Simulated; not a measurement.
**C₂H₆B₂: geometry relaxation**

- system: C₂H₆B₂
- method: RKS PBE-D4/STO-3G

It belongs to a series of runs on one base structure; here: start relaxed.

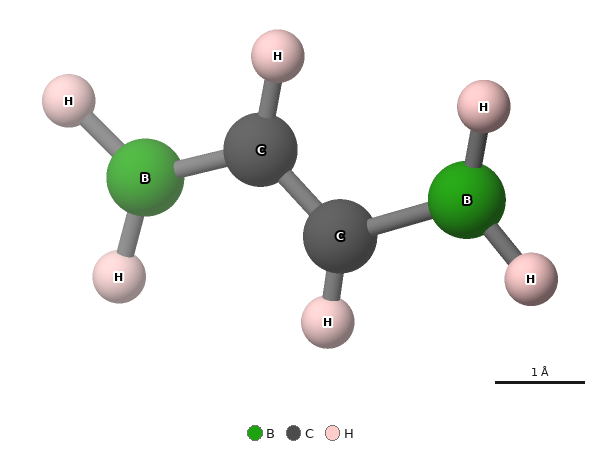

*The starting structure (ball-and-stick view, seen at a tilt).*

Bond lengths as drawn: B–C 1.50 to 1.65 Å, B–H 1.14 to 1.24 Å, C–C 1.34 Å and C–H 1.02 to 1.11 Å.

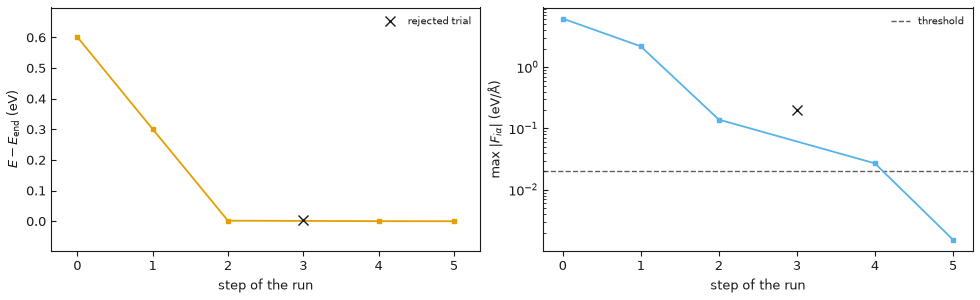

*Progress of the relaxation, step by step (the first geometry is step 0 here and step 1 in the log).*

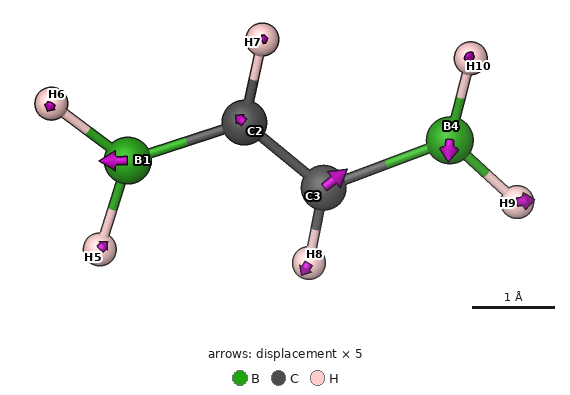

*The starting structure with the displacements as pink arrows, magnified 5 times (ball-and-stick view, seen at a tilt). The two geometries are laid on each other by the best rigid fit.*

C3 moves most after the best rigid fit: 0.076 Å. Largest moves by element: C 0.076 Å, B 0.073 Å, H 0.048 Å. Among the contacts that change: C3–B4 1.646 → 1.552 Å, C3–H8 1.022 → 1.110 Å, B1–H6 1.237 → 1.181 Å, B1–C2 1.499 → 1.552 Å. Among the angles that change: C2–C3–H8 123.1° → 116.5°, C3–B4–H9 115.4° → 120.9°, H5–B1–H6 114.3° → 119.8°. After 5 geometry steps the energy has fallen by 0.602 eV. Largest force component: 6.2 eV/Å at the start, 0.0015 eV/Å at the end. The line search rejected the trial step at point 3 (counted from 0) and went back. (Atoms are counted from 1 in the order of the input.)

The input that produced these results follows, with the program's output.

Input
```yaml
crystal:
  periodic: [false, false, false]
  atoms:
    - { symbol: B, position_ang: [-1.1285, 1.5449, -0.2692] }
    - { symbol: C, position_ang: [0.0002, 0.6454, 0.1355] }
    - { symbol: C, position_ang: [-0.052, -0.6591, -0.1571] }
    - { symbol: B, position_ang: [1.2358, -1.5915, 0.2705] }
    - { symbol: H, position_ang: [-2.1151, 1.1533, -0.8721] }
    - { symbol: H, position_ang: [-1.1301, 2.757, -0.0226] }
    - { symbol: H, position_ang: [0.8733, 1.0919, 0.6658] }
    - { symbol: H, position_ang: [-0.8233, -1.085, -0.6754] }
    - { symbol: H, position_ang: [1.1187, -2.7365, 0.0565] }
    - { symbol: H, position_ang: [2.1041, -1.1715, 0.8711] }
basis:
  gaussian: { orbitals: STO-3G }
hamiltonian:
  xc: pbe
  dispersion: d4
relax:
  f_tol: 0.02
  max_steps: 40
scf:
  lower_state_search: "off"
```

Launched with:
```bash
dft run input.yaml --threads 1 --pin off --max-ram 2048MiB --backend cpu --events-out ev --progress --plain --runs-dir out
```

The program's output
```
The last accepted step is kept in [file] (removed where the run ends without a failure and the disk answers)
Engine: dft, aarch64-unknown-linux-gnu
Functional definition: PBE
  parameter kappa = 0.804
  parameter beta = 0.06672455060314922
  exchange = pbe_x(kappa = kappa, mu = beta*pi^2/3)
  correlation = pbe_c(beta = beta)
these checks for a lower state are left out or cut short: stability, starts, cluster_reference, orbital_swaps, neighbouring_geometries, increment
383 factors; integrals over basis functions are off by at most 2.6e-5 eV
mean field evaluation 1: about -3473.4458 eV, gradient 8.9e0 eV
mean field evaluation 2: about -3473.4508 eV, gradient 8.6e0 eV
mean field evaluation 4: about -3473.7083 eV, gradient 7.0e-1 eV
mean field evaluation 8: about -3473.5738 eV, gradient 3.1e-3 eV
mean field -3473.57380222 eV, -127.6514827587 hartree, gradient 1.9e-6 eV, S^2 0.000000; 0 other end points of the search recorded, 0 dependent functions left out
the calculation of the forces begins
reference -3473.57382356 eV, -127.6514835431 hartree; 14, 14 occupied and 12, 12 virtual orbitals, 383 factors
relax step   1: F+E_penalty+E_count = -3473.72668513 eV  Δ(F+E_penalty+E_count) = +0.000e0 eV  max|allowed force component| = 6.194e0 eV/Å  Δτ_max = 0.0000 Å  (12 SCF iters, accepted)
these checks for a lower state are left out or cut short: stability, starts, cluster_reference, orbital_swaps, neighbouring_geometries, increment
383 factors; integrals over basis functions are off by at most 3.7e-5 eV
mean field evaluation 16: about -3474.0168 eV, gradient 1.6e-1 eV
mean field -3473.87549858 eV, -127.6625698955 hartree, gradient 9.6e-7 eV, S^2 0.000000; 0 other end points of the search recorded, 0 dependent functions left out
the calculation of the forces begins
reference -3473.87552015 eV, -127.6625706880 hartree; 14, 14 occupied and 12, 12 virtual orbitals, 383 factors
relax step   2: F+E_penalty+E_count = -3474.02711568 eV  Δ(F+E_penalty+E_count) = -3.004e-1 eV  max|allowed force component| = 2.184e0 eV/Å  Δτ_max = 0.1800 Å  (19 SCF iters, accepted)
these checks for a lower state are left out or cut short: stability, starts, cluster_reference, orbital_swaps, neighbouring_geometries, increment
383 factors; integrals over basis functions are off by at most 2.8e-5 eV
mean field -3474.17467454 eV, -127.6735644092 hartree, gradient 1.5e-6 eV, S^2 0.000000; 0 other end points of the search recorded, 0 dependent functions left out
the calculation of the forces begins
reference -3474.17469598 eV, -127.6735651971 hartree; 14, 14 occupied and 12, 12 virtual orbitals, 383 factors
relax step   3: F+E_penalty+E_count = -3474.32635035 eV  Δ(F+E_penalty+E_count) = -2.992e-1 eV  max|allowed force component| = 1.396e-1 eV/Å  Δτ_max = 0.1332 Å  (18 SCF iters, accepted)
these checks for a lower state are left out or cut short: stability, starts, cluster_reference, orbital_swaps, neighbouring_geometries, increment
383 factors; integrals over basis functions are off by at most 2.8e-5 eV
mean field evaluation 32: about -3474.1732 eV, gradient 9.2e-5 eV
mean field -3474.17318125 eV, -127.6735095319 hartree, gradient 2.3e-6 eV, S^2 0.000000; 0 other end points of the search recorded, 0 dependent functions left out
the calculation of the forces begins
reference -3474.17320272 eV, -127.6735103207 hartree; 14, 14 occupied and 12, 12 virtual orbitals, 383 factors
relax step   4: F+E_penalty+E_count = -3474.32494291 eV  Δ(F+E_penalty+E_count) = +1.407e-3 eV  max|allowed force component| = 1.991e-1 eV/Å  Δτ_max = 0.0464 Å  (17 SCF iters, rejected (line search))
these checks for a lower state are left out or cut short: stability, starts, cluster_reference, orbital_swaps, neighbouring_geometries, increment
383 factors; integrals over basis functions are off by at most 2.8e-5 eV
mean field -3474.17624281 eV, -127.6736220420 hartree, gradient 9.2e-7 eV, S^2 0.000000; 0 other end points of the search recorded, 0 dependent functions left out
the calculation of the forces begins
reference -3474.17626426 eV, -127.6736228302 hartree; 14, 14 occupied and 12, 12 virtual orbitals, 383 factors
relax step   5: F+E_penalty+E_count = -3474.32795563 eV  Δ(F+E_penalty+E_count) = -1.605e-3 eV  max|allowed force component| = 2.695e-2 eV/Å  Δτ_max = 0.0232 Å  (17 SCF iters, accepted)
these checks for a lower state are left out or cut short: stability, starts, cluster_reference, orbital_swaps, neighbouring_geometries, increment
383 factors; integrals over basis functions are off by at most 2.8e-5 eV
mean field -3474.17648847 eV, -127.6736310698 hartree, gradient 2.2e-6 eV, S^2 0.000000; 0 other end points of the search recorded, 0 dependent functions left out
the calculation of the forces begins
reference -3474.17650991 eV, -127.6736318579 hartree; 14, 14 occupied and 12, 12 virtual orbitals, 383 factors
relax step   6: F+E_penalty+E_count = -3474.32819287 eV  Δ(F+E_penalty+E_count) = -2.372e-4 eV  max|allowed force component| = 1.537e-3 eV/Å  Δτ_max = 0.0075 Å  (11 SCF iters, accepted)
Total energy: -3474.32821432 eV, -127.6792068920 hartree
Atom 0 at    -1.168467     1.604382    -0.283226 Å, force    -0.001115     0.000879    -0.000572 eV/Å
Atom 1 at     0.004428     0.675333     0.130038 Å, force     0.000463    -0.001151     0.001201 eV/Å
Atom 2 at     0.019028    -0.682082    -0.140438 Å, force    -0.000382     0.000101     0.000463 eV/Å
Atom 3 at     1.183461    -1.615639     0.286760 Å, force    -0.001135     0.000083    -0.001537 eV/Å
Atom 4 at    -2.087013     1.147229    -0.867653 Å, force     0.000385     0.001284    -0.001261 eV/Å
Atom 5 at    -1.153749     2.755106    -0.019632 Å, force     0.000427    -0.000088    -0.000301 eV/Å
Atom 6 at     0.883493     1.081716     0.672777 Å, force    -0.000002    -0.001093     0.001153 eV/Å
Atom 7 at    -0.860233    -1.087576    -0.683544 Å, force    -0.000186    -0.001441     0.001274 eV/Å
Atom 8 at     1.150685    -2.772450     0.053016 Å, force     0.000936     0.000660     0.000433 eV/Å
Atom 9 at     2.111466    -1.157119     0.854903 Å, force     0.000608     0.000765    -0.000852 eV/Å
Dipole moment:     0.000491     0.000141    -0.000473 e Å
Checks for a lower state left out: stability, starts, cluster_reference, orbital_swaps, neighbouring_geometries, increment
```

Trajectory as extended XYZ (Å, eV, eV/Å), 6 frames, from step=1 to step=6
```
10
Properties=species:S:1:pos:R:3:forces:R:3 step=1 energy=-3473.72669
B    -1.1285    1.5449   -0.2692   -2.4500   2.7199  -0.7129
C     0.0002    0.6454    0.1355    0.3999   1.9165   0.6294
C    -0.0520   -0.6591   -0.1571    6.1937  -1.7788   2.3863
B     1.2358   -1.5915    0.2705   -3.4170   0.1825  -0.9478
H    -2.1151    1.1533   -0.8721    0.9904   0.0413   0.5480
H    -1.1301    2.7570   -0.0226    0.1602  -1.4265  -0.2152
H     0.8733    1.0919    0.6658   -0.0750  -0.5059  -0.0935
H    -0.8233   -1.0850   -0.6754   -3.3439  -1.4736  -2.0188
H     1.1187   -2.7365    0.0565    0.3565  -0.3724  -0.1451
H     2.1041   -1.1715    0.8711    1.1851   0.6971   0.5696
10
Properties=species:S:1:pos:R:3:forces:R:3 step=2 energy=-3474.02712
B    -1.1511    1.6051   -0.2911   -0.4809   0.4754  -0.3124
C    -0.0054    0.6779    0.1471   -0.0620   0.3482  -0.0203
C    -0.0026   -0.6635   -0.1487    0.8878  -1.4461   1.6740
B     1.1226   -1.6507    0.3974    1.2740   0.8090  -2.1839
H    -2.0730    1.1630   -0.8954    0.1800   0.0291   0.1062
H    -1.1346    2.7662   -0.0445    0.0075  -0.1950   0.0229
H     0.8387    1.0915    0.7378    0.0864  -0.1910  -0.0690
H    -0.8619   -1.1216   -0.6519   -0.4977   0.1788  -0.5157
H     1.1902   -2.7905    0.0016   -0.4652   0.4815   0.8404
H     2.1602   -1.1285    0.7505   -0.9299  -0.4899   0.4578
10
Properties=species:S:1:pos:R:3:forces:R:3 step=3 energy=-3474.32635
B    -1.1644    1.6055   -0.2942   -0.0380  -0.0414   0.0969
C     0.0033    0.6782    0.1387    0.0678   0.0617   0.0572
C     0.0199   -0.6801   -0.1233   -0.1396   0.0162  -0.1003
B     1.1851   -1.6180    0.2844   -0.0102  -0.0048   0.0149
H    -2.0793    1.1361   -0.8731   -0.0114   0.0143  -0.0435
H    -1.1606    2.7573   -0.0341    0.0278  -0.0047  -0.0289
H     0.8754    1.0860    0.6911    0.0234   0.0201  -0.0207
H    -0.8639   -1.0766   -0.6669    0.0401  -0.0490   0.0015
H     1.1465   -2.7705    0.0369    0.0053  -0.0356  -0.0070
H     2.1211   -1.1689    0.8435    0.0348   0.0231   0.0299
10
Properties=species:S:1:pos:R:3:forces:R:3 step=4 energy=-3474.32494 accepted=F
B    -1.1720    1.5989   -0.2775    0.0705   0.0842  -0.0006
C     0.0124    0.6802    0.1296   -0.1547  -0.1714  -0.1991
C     0.0188   -0.6793   -0.1468    0.1843   0.1094   0.1252
B     1.1787   -1.6151    0.2932   -0.0053  -0.0072  -0.0820
H    -2.0908    1.1437   -0.8640    0.0241  -0.0236   0.0223
H    -1.1601    2.7489   -0.0102   -0.0235   0.0029   0.0068
H     0.9009    1.0921    0.6528   -0.0401  -0.0447   0.0556
H    -0.8551   -1.0873   -0.6967   -0.0339   0.0473   0.0476
H     1.1453   -2.7706    0.0534    0.0000  -0.0076   0.0204
H     2.1051   -1.1625    0.8692   -0.0214   0.0107   0.0038
10
Properties=species:S:1:pos:R:3:forces:R:3 step=5 energy=-3474.32796
B    -1.1685    1.6040   -0.2834    0.0005   0.0031   0.0066
C     0.0086    0.6776    0.1242   -0.0203  -0.0118   0.0191
C     0.0228   -0.6799   -0.1463   -0.0067  -0.0021   0.0269
B     1.1833   -1.6156    0.2867   -0.0034  -0.0024   0.0014
H    -2.0887    1.1443   -0.8635    0.0045   0.0038  -0.0060
H    -1.1573    2.7540   -0.0163    0.0011  -0.0014  -0.0034
H     0.8852    1.0830    0.6714    0.0105   0.0051  -0.0181
H    -0.8587   -1.0862   -0.6849    0.0058   0.0034  -0.0203
H     1.1465   -2.7729    0.0560    0.0050   0.0007   0.0000
H     2.1098   -1.1594    0.8592    0.0030   0.0017  -0.0062
10
Properties=species:S:1:pos:R:3:forces:R:3 step=6 energy=-3474.32819
B    -1.1685    1.6044   -0.2832   -0.0011   0.0009  -0.0006
C     0.0044    0.6753    0.1300    0.0005  -0.0012   0.0012
C     0.0190   -0.6821   -0.1404   -0.0004   0.0001   0.0005
B     1.1835   -1.6156    0.2868   -0.0011   0.0001  -0.0015
H    -2.0870    1.1472   -0.8677    0.0004   0.0013  -0.0013
H    -1.1537    2.7551   -0.0196    0.0004  -0.0001  -0.0003
H     0.8835    1.0817    0.6728    0.0000  -0.0011   0.0012
H    -0.8602   -1.0876   -0.6835   -0.0002  -0.0014   0.0013
H     1.1507   -2.7725    0.0530    0.0009   0.0007   0.0004
H     2.1115   -1.1571    0.8549    0.0006   0.0008  -0.0009
```

Key numbers

```csv
quantity,value
outcome,converged
total energy,−3474.3282 eV
mean-field energy,−3474.1765 eV
largest force (length of the vector) at the end,0.002 eV/Å
hardware,"1 thread of Arm Neoverse V2, 24 GiB of memory available, shared host"
wall time,5.1 s
peak memory,0.09 GiB
```
